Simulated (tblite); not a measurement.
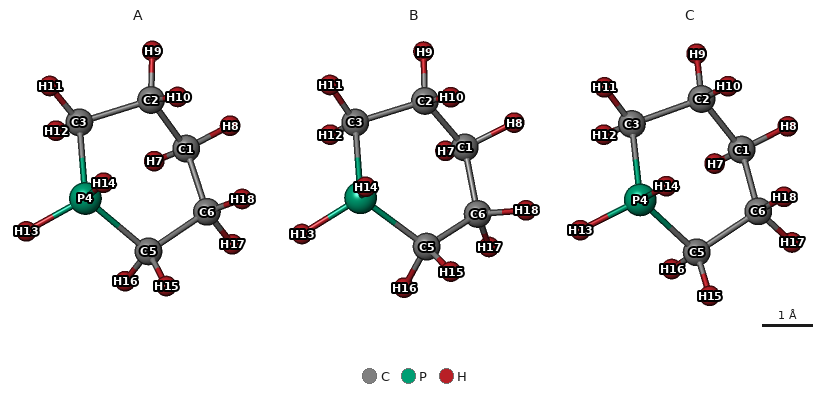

3 geometries from one relaxation of C5H12P (charge +1), in shuffled order. A ball-and-stick model, seen at a tilt.

Level of theory: GFN2-xTB geometry optimisation, gas phase (tblite 0.8.0). 

Put them in the order of the run, from the start to the converged end.

B, A, C. They are steps 0, 23, 80, at +0.717 eV, +0.118 eV relative to the last. The atom that moves furthest after the best rigid fit is H15 (0.78 Å). By element the largest moves are H 0.78 Å, C 0.29 Å, P 0.09 Å. Some distances before and after: C5–C6 1.464 → 1.536 Å, C2–C3 1.494 → 1.537 Å, C1–C6 1.494 → 1.529 Å, C6–H18 1.126 → 1.093 Å. Among the angles between lasting bonds that change: P4–C5–C6 118.8° → 108.2°, C1–C6–C5 120.0° → 112.5°, H11–C3–H12 114.7° → 108.2°. Groups turn about C5–C6 by about 45°, C1–C6 by about 35°, P4–C5 by about 35°. The energy falls by 0.717 eV in 80 geometry steps.
